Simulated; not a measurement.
# Band structure of 1T-HgBrI bilayer, like faces together

1T-HgBrI bilayer, like faces together, with a = 4.192 Å in the plane. The bands below were computed with PBE (a plane-wave cutoff of 420 eV and 18 × 18 × 1 k-points). Zero is the top of the valence band.

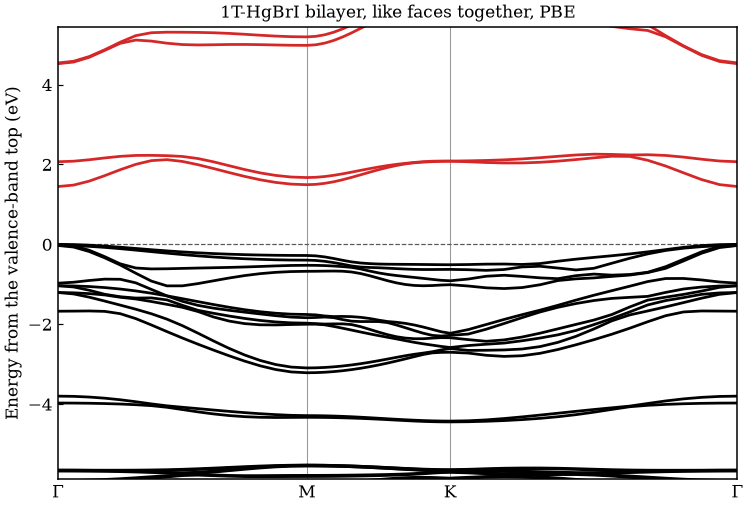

## Read from the plot

1. Where on the path is the highest filled state?
2. Where is the bottom of the conduction band?
3. Is the gap on this path direct, and how large is it?

## Answers

1. At Γ.
2. At Γ.
3. Direct, 1.45 eV.

PBE as a rule gives too small a gap, so the measured one is probably larger. Spin–orbit coupling is left out.

Cost of the run (SCF, bands and DOS, PBE-D3(BJ), HgIBr, 6 atoms, k-mesh 18×18×1, cutoff 420 eV): 51 s of wall time on 4 threads of Intel Xeon Platinum 8375C at 2.90GHz (Ice Lake), shared host.
